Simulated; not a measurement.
Molecular dynamics of CH7FSi (part 1 of 5)

The run: molecular dynamics of CH7FSi. Method and program: RKS B3LYP-D4/def2-TZVP.

It belongs to a series of runs on one base structure; here: dynamics from the highest image of the converged band.

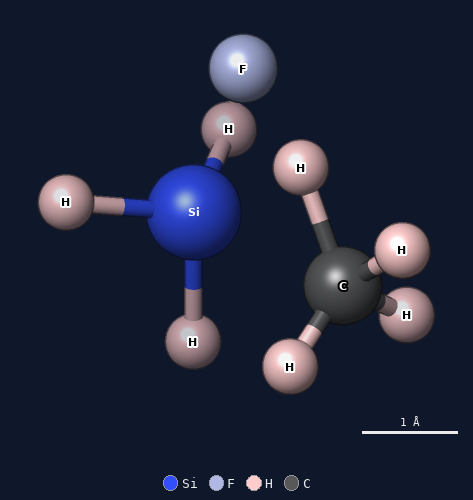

Figure 1. The starting structure (ball-and-stick view, seen at a tilt). Bond lengths as drawn: C–H 1.09 to 1.32 Å and H–Si 1.47 to 1.49 Å.

Input:
```yaml
crystal:
  periodic: [false, false, false]
  atoms:
    - { symbol: Si, position_ang: [-0.606555, 0.406461, -0.753946] }
    - { symbol: F, position_ang: [1.318546, 0.890657, -0.905001] }
    - { symbol: H, position_ang: [-0.466585, -0.197478, -2.090428] }
    - { symbol: H, position_ang: [-1.858827, -0.219539, -0.234144] }
    - { symbol: H, position_ang: [-0.876626, 1.848926, -0.627933] }
    - { symbol: H, position_ang: [1.013909, 0.177117, 0.032825] }
    - { symbol: C, position_ang: [0.348604, -0.562967, 0.904052] }
    - { symbol: H, position_ang: [-0.275795, -0.13431, 1.684306] }
    - { symbol: H, position_ang: [1.365399, -0.62955, 1.317348] }
    - { symbol: H, position_ang: [0.03813, -1.579318, 0.673022] }
basis:
  gaussian: { orbitals: def2-TZVP }
hamiltonian:
  xc: b3lyp
  dispersion: d4
md:
  timestep: 0.5
  n_steps: 200
  ensemble: nve
  temperature: 300.0
  initial_velocities: maxwell_boltzmann
  seed: 7443
```

Machine: 4 threads of Arm Neoverse N1, 16 GiB of memory available, shared host.

Command:
```bash
dft run input.yaml --threads 4 --pin off --max-ram 5120MiB --backend cpu --events-out ev --progress --plain --runs-dir out
```

Log:
```
Engine: dft, aarch64-unknown-linux-gnu
Functional definition: B3LYP
  parameter a0 = 0.2
  parameter ax = 0.72
  parameter ac = 0.81
  exchange = (1 - a0 - ax)*slater_x + ax*b88_x + a0*exact_x
  correlation = (1 - ac)*vwn_rpa_c + ac*lyp_c
905 factors; their error is unknown
mean field evaluation 1: about -11741.0123 eV, gradient 5.5e1 eV
mean field evaluation 2: about -11737.5874 eV, gradient 6.7e1 eV
mean field evaluation 4: about -11746.8563 eV, gradient 4.8e0 eV
mean field evaluation 8: about -11746.9275 eV, gradient 4.8e-2 eV
mean field -11746.92752260 eV, -431.6916241022 hartree, gradient 3.1e-5 eV, S^2 0.000000; 0 other end points of the search recorded, 0 dependent functions left out
the calculation of the forces begins
reference -11746.92776336 eV, -431.6916329497 hartree; 18, 18 occupied and 123, 123 virtual orbitals, 905 factors
md step     0: t =     0.00 fs  T =   300.0 K  F+E_penalty+E_count = -11747.15823397 eV  E_kin = 0.310224 eV  conserved = -11746.84800997 eV  (26 SCF iters)
these checks for a lower state are left out or cut short: starts, cluster_reference, orbital_swaps, neighbouring_geometries, increment
905 factors; their error is unknown
mean field evaluation 16: about -11746.8932 eV, gradient 9.9e-1 eV
mean field -11746.92499527 eV, -431.6915312243 hartree, gradient 2.5e-5 eV, S^2 0.000000; 0 other end points of the search recorded, 0 dependent functions left out
the calculation of the forces begins
reference -11746.92523609 eV, -431.6915400743 hartree; 18, 18 occupied and 123, 123 virtual orbitals, 905 factors
md step     1: t =     0.50 fs  T =   297.4 K  F+E_penalty+E_count = -11747.15557936 eV  E_kin = 0.307585 eV  conserved = -11746.84799426 eV  (30 SCF iters, 3 dispersion substeps)
[... from here on the SCF iterations and repeated set-up lines of each step are left out, up to the last step ...]
md step     2: t =     1.00 fs  T =   289.7 K  F+E_penalty+E_count = -11747.14752244 eV  E_kin = 0.299570 eV  conserved = -11746.84795274 eV  (30 SCF iters, 3 dispersion substeps)
md step     3: t =     1.50 fs  T =   277.4 K  F+E_penalty+E_count = -11747.13471359 eV  E_kin = 0.286821 eV  conserved = -11746.84789297 eV  (30 SCF iters, 3 dispersion substeps)
md step     4: t =     2.00 fs  T =   261.4 K  F+E_penalty+E_count = -11747.11809699 eV  E_kin = 0.270273 eV  conserved = -11746.84782438 eV  (30 SCF iters, 3 dispersion substeps)
md step     5: t =     2.50 fs  T =   242.7 K  F+E_penalty+E_count = -11747.09876165 eV  E_kin = 0.251005 eV  conserved = -11746.84775619 eV  (31 SCF iters, 3 dispersion substeps)
md step     6: t =     3.00 fs  T =   222.5 K  F+E_penalty+E_count = -11747.07779824 eV  E_kin = 0.230104 eV  conserved = -11746.84769465 eV  (30 SCF iters, 3 dispersion substeps)
md step     7: t =     3.50 fs  T =   201.7 K  F+E_penalty+E_count = -11747.05619833 eV  E_kin = 0.208556 eV  conserved = -11746.84764233 eV  (31 SCF iters, 3 dispersion substeps)
md step     8: t =     4.00 fs  T =   181.0 K  F+E_penalty+E_count = -11747.03481161 eV  E_kin = 0.187213 eV  conserved = -11746.84759842 eV  (31 SCF iters, 3 dispersion substeps)
md step     9: t =     4.50 fs  T =   161.3 K  F+E_penalty+E_count = -11747.01435628 eV  E_kin = 0.166796 eV  conserved = -11746.84756013 eV  (31 SCF iters, 3 dispersion substeps)
md step    10: t =     5.00 fs  T =   143.1 K  F+E_penalty+E_count = -11746.99545912 eV  E_kin = 0.147934 eV  conserved = -11746.84752490 eV  (31 SCF iters, 3 dispersion substeps)
md step    11: t =     5.50 fs  T =   126.9 K  F+E_penalty+E_count = -11746.97869532 eV  E_kin = 0.131204 eV  conserved = -11746.84749162 eV  (31 SCF iters, 3 dispersion substeps)
md step    12: t =     6.00 fs  T =   113.3 K  F+E_penalty+E_count = -11746.96460548 eV  E_kin = 0.117144 eV  conserved = -11746.84746128 eV  (31 SCF iters, 3 dispersion substeps)
md step    13: t =     6.50 fs  T =   102.7 K  F+E_penalty+E_count = -11746.95368009 eV  E_kin = 0.106243 eV  conserved = -11746.84743671 eV  (32 SCF iters, 3 dispersion substeps)
md step    14: t =     7.00 fs  T =    95.6 K  F+E_penalty+E_count = -11746.94631621 eV  E_kin = 0.098895 eV  conserved = -11746.84742143 eV  (33 SCF iters, 3 dispersion substeps)
md step    15: t =     7.50 fs  T =    92.2 K  F+E_penalty+E_count = -11746.94276147 eV  E_kin = 0.095343 eV  conserved = -11746.84741873 eV  (32 SCF iters, 3 dispersion substeps)
md step    16: t =     8.00 fs  T =    92.5 K  F+E_penalty+E_count = -11746.94306262 eV  E_kin = 0.095632 eV  conserved = -11746.84743047 eV  (27 SCF iters, 3 dispersion substeps)
md step    17: t =     8.50 fs  T =    96.3 K  F+E_penalty+E_count = -11746.94703510 eV  E_kin = 0.099578 eV  conserved = -11746.84745674 eV  (32 SCF iters, 3 dispersion substeps)
md step    18: t =     9.00 fs  T =   103.2 K  F+E_penalty+E_count = -11746.95426229 eV  E_kin = 0.106767 eV  conserved = -11746.84749553 eV  (32 SCF iters, 3 dispersion substeps)
md step    19: t =     9.50 fs  T =   112.7 K  F+E_penalty+E_count = -11746.96412708 eV  E_kin = 0.116584 eV  conserved = -11746.84754323 eV  (32 SCF iters, 3 dispersion substeps)
md step    20: t =    10.00 fs  T =   124.0 K  F+E_penalty+E_count = -11746.97586989 eV  E_kin = 0.128275 eV  conserved = -11746.84759521 eV  (33 SCF iters, 3 dispersion substeps)
md step    21: t =    10.50 fs  T =   136.4 K  F+E_penalty+E_count = -11746.98866220 eV  E_kin = 0.141015 eV  conserved = -11746.84764693 eV  (33 SCF iters, 3 dispersion substeps)
md step    22: t =    11.00 fs  T =   148.9 K  F+E_penalty+E_count = -11747.00168047 eV  E_kin = 0.153986 eV  conserved = -11746.84769474 eV  (32 SCF iters, 3 dispersion substeps)
md step    23: t =    11.50 fs  T =   160.9 K  F+E_penalty+E_count = -11747.01416643 eV  E_kin = 0.166430 eV  conserved = -11746.84773654 eV  (32 SCF iters, 3 dispersion substeps)
md step    24: t =    12.00 fs  T =   171.8 K  F+E_penalty+E_count = -11747.02546382 eV  E_kin = 0.177692 eV  conserved = -11746.84777170 eV  (33 SCF iters, 3 dispersion substeps)
md step    25: t =    12.50 fs  T =   181.1 K  F+E_penalty+E_count = -11747.03503021 eV  E_kin = 0.187229 eV  conserved = -11746.84780091 eV  (33 SCF iters, 3 dispersion substeps)
md step    26: t =    13.00 fs  T =   188.2 K  F+E_penalty+E_count = -11747.04243071 eV  E_kin = 0.194606 eV  conserved = -11746.84782490 eV  (33 SCF iters, 3 dispersion substeps)
md step    27: t =    13.50 fs  T =   192.9 K  F+E_penalty+E_count = -11747.04732860 eV  E_kin = 0.199485 eV  conserved = -11746.84784357 eV  (33 SCF iters, 3 dispersion substeps)
md step    28: t =    14.00 fs  T =   195.0 K  F+E_penalty+E_count = -11747.04948794 eV  E_kin = 0.201633 eV  conserved = -11746.84785527 eV  (31 SCF iters, 3 dispersion substeps)
md step    29: t =    14.50 fs  T =   194.3 K  F+E_penalty+E_count = -11747.04879796 eV  E_kin = 0.200941 eV  conserved = -11746.84785716 eV  (31 SCF iters, 3 dispersion substeps)
md step    30: t =    15.00 fs  T =   191.0 K  F+E_penalty+E_count = -11747.04531671 eV  E_kin = 0.197471 eV  conserved = -11746.84784581 eV  (31 SCF iters, 3 dispersion substeps)
md step    31: t =    15.50 fs  T =   185.2 K  F+E_penalty+E_count = -11747.03932208 eV  E_kin = 0.191504 eV  conserved = -11746.84781853 eV  (31 SCF iters, 3 dispersion substeps)
md step    32: t =    16.00 fs  T =   177.5 K  F+E_penalty+E_count = -11747.03135086 eV  E_kin = 0.183576 eV  conserved = -11746.84777448 eV  (31 SCF iters, 3 dispersion substeps)
md step    33: t =    16.50 fs  T =   168.7 K  F+E_penalty+E_count = -11747.02220965 eV  E_kin = 0.174494 eV  conserved = -11746.84771529 eV  (26 SCF iters, 3 dispersion substeps)
md step    34: t =    17.00 fs  T =   159.9 K  F+E_penalty+E_count = -11747.01294811 eV  E_kin = 0.165304 eV  conserved = -11746.84764459 eV  (32 SCF iters, 3 dispersion substeps)
md step    35: t =    17.50 fs  T =   152.0 K  F+E_penalty+E_count = -11747.00479773 eV  E_kin = 0.157230 eV  conserved = -11746.84756771 eV  (33 SCF iters, 3 dispersion substeps)
md step    36: t =    18.00 fs  T =   146.6 K  F+E_penalty+E_count = -11746.99908318 eV  E_kin = 0.151592 eV  conserved = -11746.84749101 eV  (30 SCF iters, 3 dispersion substeps)
md step    37: t =    18.50 fs  T =   144.8 K  F+E_penalty+E_count = -11746.99711628 eV  E_kin = 0.149695 eV  conserved = -11746.84742157 eV  (30 SCF iters, 3 dispersion substeps)
md step    38: t =    19.00 fs  T =   147.7 K  F+E_penalty+E_count = -11747.00007836 eV  E_kin = 0.152711 eV  conserved = -11746.84736702 eV  (30 SCF iters, 3 dispersion substeps)
md step    39: t =    19.50 fs  T =   156.2 K  F+E_penalty+E_count = -11747.00889370 eV  E_kin = 0.161558 eV  conserved = -11746.84733548 eV  (30 SCF iters, 3 dispersion substeps)
md step    40: t =    20.00 fs  T =   170.9 K  F+E_penalty+E_count = -11747.02409952 eV  E_kin = 0.176765 eV  conserved = -11746.84733450 eV  (30 SCF iters, 3 dispersion substeps)
md step    41: t =    20.50 fs  T =   191.8 K  F+E_penalty+E_count = -11747.04572951 eV  E_kin = 0.198360 eV  conserved = -11746.84736910 eV  (30 SCF iters, 3 dispersion substeps)
md step    42: t =    21.00 fs  T =   218.4 K  F+E_penalty+E_count = -11747.07324218 eV  E_kin = 0.225803 eV  conserved = -11746.84743913 eV  (30 SCF iters, 3 dispersion substeps)
md step    43: t =    21.50 fs  T =   249.5 K  F+E_penalty+E_count = -11747.10553124 eV  E_kin = 0.257994 eV  conserved = -11746.84753757 eV  (30 SCF iters, 3 dispersion substeps)
md step    44: t =    22.00 fs  T =   283.7 K  F+E_penalty+E_count = -11747.14104209 eV  E_kin = 0.293391 eV  conserved = -11746.84765117 eV  (30 SCF iters, 3 dispersion substeps)
md step    45: t =    22.50 fs  T =   319.3 K  F+E_penalty+E_count = -11747.17798536 eV  E_kin = 0.330222 eV  conserved = -11746.84776300 eV  (30 SCF iters, 3 dispersion substeps)
md step    46: t =    23.00 fs  T =   354.7 K  F+E_penalty+E_count = -11747.21460370 eV  E_kin = 0.366747 eV  conserved = -11746.84785666 eV  (30 SCF iters, 3 dispersion substeps)
md step    47: t =    23.50 fs  T =   388.3 K  F+E_penalty+E_count = -11747.24942748 eV  E_kin = 0.401507 eV  conserved = -11746.84792038 eV  (29 SCF iters, 3 dispersion substeps)
md step    48: t =    24.00 fs  T =   419.2 K  F+E_penalty+E_count = -11747.28146133 eV  E_kin = 0.433513 eV  conserved = -11746.84794851 eV  (30 SCF iters, 3 dispersion substeps)
md step    49: t =    24.50 fs  T =   447.1 K  F+E_penalty+E_count = -11747.31027475 eV  E_kin = 0.462333 eV  conserved = -11746.84794143 eV  (30 SCF iters, 3 dispersion substeps)
md step    50: t =    25.00 fs  T =   472.0 K  F+E_penalty+E_count = -11747.33600018 eV  E_kin = 0.488097 eV  conserved = -11746.84790353 eV  (30 SCF iters, 3 dispersion substeps)
md step    51: t =    25.50 fs  T =   494.6 K  F+E_penalty+E_count = -11747.35926445 eV  E_kin = 0.511423 eV  conserved = -11746.84784181 eV  (26 SCF iters, 3 dispersion substeps)
md step    52: t =    26.00 fs  T =   515.7 K  F+E_penalty+E_count = -11747.38107848 eV  E_kin = 0.533314 eV  conserved = -11746.84776433 eV  (30 SCF iters, 3 dispersion substeps)
md step    53: t =    26.50 fs  T =   536.7 K  F+E_penalty+E_count = -11747.40270325 eV  E_kin = 0.555022 eV  conserved = -11746.84768079 eV  (30 SCF iters, 3 dispersion substeps)
md step    54: t =    27.00 fs  T =   558.8 K  F+E_penalty+E_count = -11747.42549385 eV  E_kin = 0.577892 eV  conserved = -11746.84760230 eV  (29 SCF iters, 3 dispersion substeps)
md step    55: t =    27.50 fs  T =   583.3 K  F+E_penalty+E_count = -11747.45072388 eV  E_kin = 0.603183 eV  conserved = -11746.84754071 eV  (29 SCF iters, 3 dispersion substeps)
md step    56: t =    28.00 fs  T =   611.1 K  F+E_penalty+E_count = -11747.47940000 eV  E_kin = 0.631893 eV  conserved = -11746.84750696 eV  (29 SCF iters, 3 dispersion substeps)
md step    57: t =    28.50 fs  T =   642.7 K  F+E_penalty+E_count = -11747.51209573 eV  E_kin = 0.664588 eV  conserved = -11746.84750806 eV  (30 SCF iters, 3 dispersion substeps)
md step    58: t =    29.00 fs  T =   678.2 K  F+E_penalty+E_count = -11747.54885268 eV  E_kin = 0.701310 eV  conserved = -11746.84754305 eV  (30 SCF iters, 3 dispersion substeps)
md step    59: t =    29.50 fs  T =   717.2 K  F+E_penalty+E_count = -11747.58920827 eV  E_kin = 0.741609 eV  conserved = -11746.84759960 eV  (30 SCF iters, 3 dispersion substeps)
md step    60: t =    30.00 fs  T =   758.9 K  F+E_penalty+E_count = -11747.63239642 eV  E_kin = 0.784742 eV  conserved = -11746.84765402 eV  (31 SCF iters, 3 dispersion substeps)
md step    61: t =    30.50 fs  T =   802.7 K  F+E_penalty+E_count = -11747.67771960 eV  E_kin = 0.830044 eV  conserved = -11746.84767581 eV  (31 SCF iters, 3 dispersion substeps)
md step    62: t =    31.00 fs  T =   848.5 K  F+E_penalty+E_count = -11747.72500924 eV  E_kin = 0.877369 eV  conserved = -11746.84763989 eV  (31 SCF iters, 3 dispersion substeps)
md step    63: t =    31.50 fs  T =   896.9 K  F+E_penalty+E_count = -11747.77498902 eV  E_kin = 0.927447 eV  conserved = -11746.84754240 eV  (31 SCF iters, 3 dispersion substeps)
md step    64: t =    32.00 fs  T =   949.5 K  F+E_penalty+E_count = -11747.82930358 eV  E_kin = 0.981891 eV  conserved = -11746.84741210 eV  (31 SCF iters, 3 dispersion substeps)
md step    65: t =    32.50 fs  T =  1008.4 K  F+E_penalty+E_count = -11747.89005254 eV  E_kin = 1.042746 eV  conserved = -11746.84730607 eV  (31 SCF iters, 3 dispersion substeps)
md step    66: t =    33.00 fs  T =  1075.0 K  F+E_penalty+E_count = -11747.95891299 eV  E_kin = 1.111628 eV  conserved = -11746.84728475 eV  (31 SCF iters, 3 dispersion substeps)
md step    67: t =    33.50 fs  T =  1149.7 K  F+E_penalty+E_count = -11748.03623056 eV  E_kin = 1.188852 eV  conserved = -11746.84737872 eV  (30 SCF iters, 3 dispersion substeps)
md step    68: t =    34.00 fs  T =  1231.0 K  F+E_penalty+E_count = -11748.12056882 eV  E_kin = 1.272998 eV  conserved = -11746.84757060 eV  (30 SCF iters, 3 dispersion substeps)
md step    69: t =    34.50 fs  T =  1316.3 K  F+E_penalty+E_count = -11748.20898140 eV  E_kin = 1.361176 eV  conserved = -11746.84780549 eV  (26 SCF iters, 3 dispersion substeps)
md step    70: t =    35.00 fs  T =  1402.1 K  F+E_penalty+E_count = -11748.29785450 eV  E_kin = 1.449833 eV  conserved = -11746.84802110 eV  (30 SCF iters, 3 dispersion substeps)
md step    71: t =    35.50 fs  T =  1485.1 K  F+E_penalty+E_count = -11748.38387929 eV  E_kin = 1.535705 eV  conserved = -11746.84817417 eV  (30 SCF iters, 3 dispersion substeps)
md step    72: t =    36.00 fs  T =  1563.2 K  F+E_penalty+E_count = -11748.46474492 eV  E_kin = 1.616494 eV  conserved = -11746.84825104 eV  (30 SCF iters, 3 dispersion substeps)
md step    73: t =    36.50 fs  T =  1635.4 K  F+E_penalty+E_count = -11748.53937972 eV  E_kin = 1.691118 eV  conserved = -11746.84826205 eV  (30 SCF iters, 3 dispersion substeps)
md step    74: t =    37.00 fs  T =  1701.6 K  F+E_penalty+E_count = -11748.60780300 eV  E_kin = 1.759572 eV  conserved = -11746.84823112 eV  (30 SCF iters, 3 dispersion substeps)
md step    75: t =    37.50 fs  T =  1762.5 K  F+E_penalty+E_count = -11748.67074822 eV  E_kin = 1.822562 eV  conserved = -11746.84818612 eV  (29 SCF iters, 3 dispersion substeps)
md step    76: t =    38.00 fs  T =  1819.1 K  F+E_penalty+E_count = -11748.72921194 eV  E_kin = 1.881060 eV  conserved = -11746.84815217 eV  (29 SCF iters, 3 dispersion substeps)
md step    77: t =    38.50 fs  T =  1872.1 K  F+E_penalty+E_count = -11748.78403618 eV  E_kin = 1.935888 eV  conserved = -11746.84814823 eV  (29 SCF iters, 3 dispersion substeps)
md step    78: t =    39.00 fs  T =  1921.9 K  F+E_penalty+E_count = -11748.83559128 eV  E_kin = 1.987407 eV  conserved = -11746.84818422 eV  (29 SCF iters, 3 dispersion substeps)
md step    79: t =    39.50 fs  T =  1968.3 K  F+E_penalty+E_count = -11748.88360969 eV  E_kin = 2.035351 eV  conserved = -11746.84825828 eV  (29 SCF iters, 3 dispersion substeps)
md step    80: t =    40.00 fs  T =  2010.3 K  F+E_penalty+E_count = -11748.92721452 eV  E_kin = 2.078860 eV  conserved = -11746.84835433 eV  (29 SCF iters, 3 dispersion substeps)
md step    81: t =    40.50 fs  T =  2047.0 K  F+E_penalty+E_count = -11748.96517347 eV  E_kin = 2.116730 eV  conserved = -11746.84844303 eV  (29 SCF iters, 3 dispersion substeps)
md step    82: t =    41.00 fs  T =  2077.1 K  F+E_penalty+E_count = -11748.99636333 eV  E_kin = 2.147877 eV  conserved = -11746.84848678 eV  (29 SCF iters, 3 dispersion substeps)
md step    83: t =    41.50 fs  T =  2100.3 K  F+E_penalty+E_count = -11749.02034984 eV  E_kin = 2.171897 eV  conserved = -11746.84845289 eV  (29 SCF iters, 3 dispersion substeps)
md step    84: t =    42.00 fs  T =  2117.4 K  F+E_penalty+E_count = -11749.03787786 eV  E_kin = 2.189547 eV  conserved = -11746.84833102 eV  (29 SCF iters, 3 dispersion substeps)
md step    85: t =    42.50 fs  T =  2130.3 K  F+E_penalty+E_count = -11749.05100511 eV  E_kin = 2.202858 eV  conserved = -11746.84814741 eV  (29 SCF iters, 3 dispersion substeps)
md step    86: t =    43.00 fs  T =  2141.7 K  F+E_penalty+E_count = -11749.06268458 eV  E_kin = 2.214724 eV  conserved = -11746.84796096 eV  (29 SCF iters, 3 dispersion substeps)
md step    87: t =    43.50 fs  T =  2154.6 K  F+E_penalty+E_count = -11749.07586900 eV  E_kin = 2.228032 eV  conserved = -11746.84783660 eV  (26 SCF iters, 3 dispersion substeps)
md step    88: t =    44.00 fs  T =  2170.8 K  F+E_penalty+E_count = -11749.09254391 eV  E_kin = 2.244735 eV  conserved = -11746.84780896 eV  (29 SCF iters, 3 dispersion substeps)
md step    89: t =    44.50 fs  T =  2190.7 K  F+E_penalty+E_count = -11749.11322478 eV  E_kin = 2.265362 eV  conserved = -11746.84786262 eV  (29 SCF iters, 3 dispersion substeps)
md step    90: t =    45.00 fs  T =  2213.8 K  F+E_penalty+E_count = -11749.13719867 eV  E_kin = 2.289253 eV  conserved = -11746.84794554 eV  (29 SCF iters, 3 dispersion substeps)
md step    91: t =    45.50 fs  T =  2239.0 K  F+E_penalty+E_count = -11749.16331013 eV  E_kin = 2.315306 eV  conserved = -11746.84800368 eV  (29 SCF iters, 3 dispersion substeps)
md step    92: t =    46.00 fs  T =  2265.6 K  F+E_penalty+E_count = -11749.19077997 eV  E_kin = 2.342770 eV  conserved = -11746.84801031 eV  (29 SCF iters, 3 dispersion substeps)
md step    93: t =    46.50 fs  T =  2293.5 K  F+E_penalty+E_count = -11749.21962595 eV  E_kin = 2.371655 eV  conserved = -11746.84797073 eV  (29 SCF iters, 3 dispersion substeps)
md step    94: t =    47.00 fs  T =  2323.5 K  F+E_penalty+E_count = -11749.25059299 eV  E_kin = 2.402683 eV  conserved = -11746.84790996 eV  (29 SCF iters, 3 dispersion substeps)
md step    95: t =    47.50 fs  T =  2356.6 K  F+E_penalty+E_count = -11749.28477503 eV  E_kin = 2.436920 eV  conserved = -11746.84785496 eV  (29 SCF iters, 3 dispersion substeps)
md step    96: t =    48.00 fs  T =  2393.8 K  F+E_penalty+E_count = -11749.32318410 eV  E_kin = 2.475359 eV  conserved = -11746.84782530 eV  (29 SCF iters, 3 dispersion substeps)
md step    97: t =    48.50 fs  T =  2435.6 K  F+E_penalty+E_count = -11749.36642020 eV  E_kin = 2.518589 eV  conserved = -11746.84783168 eV  (29 SCF iters, 3 dispersion substeps)
md step    98: t =    49.00 fs  T =  2482.0 K  F+E_penalty+E_count = -11749.41447525 eV  E_kin = 2.566596 eV  conserved = -11746.84787897 eV  (29 SCF iters, 3 dispersion substeps)
md step    99: t =    49.50 fs  T =  2532.4 K  F+E_penalty+E_count = -11749.46663622 eV  E_kin = 2.618668 eV  conserved = -11746.84796852 eV  (29 SCF iters, 3 dispersion substeps)
md step   100: t =    50.00 fs  T =  2585.3 K  F+E_penalty+E_count = -11749.52145717 eV  E_kin = 2.673360 eV  conserved = -11746.84809677 eV  (29 SCF iters, 3 dispersion substeps)
md step   101: t =    50.50 fs  T =  2638.6 K  F+E_penalty+E_count = -11749.57681224 eV  E_kin = 2.728559 eV  conserved = -11746.84825364 eV  (29 SCF iters, 3 dispersion substeps)
md step   102: t =    51.00 fs  T =  2690.0 K  F+E_penalty+E_count = -11749.63005960 eV  E_kin = 2.781639 eV  conserved = -11746.84842104 eV  (29 SCF iters, 3 dispersion substeps)
```

Timing: the B3LYP-D4/def2-TZVP dynamics run behind this (10 atoms in its input) took 6.4 min on 4 threads of Arm Neoverse N1. The machine was shared with other jobs. The program was a development build.
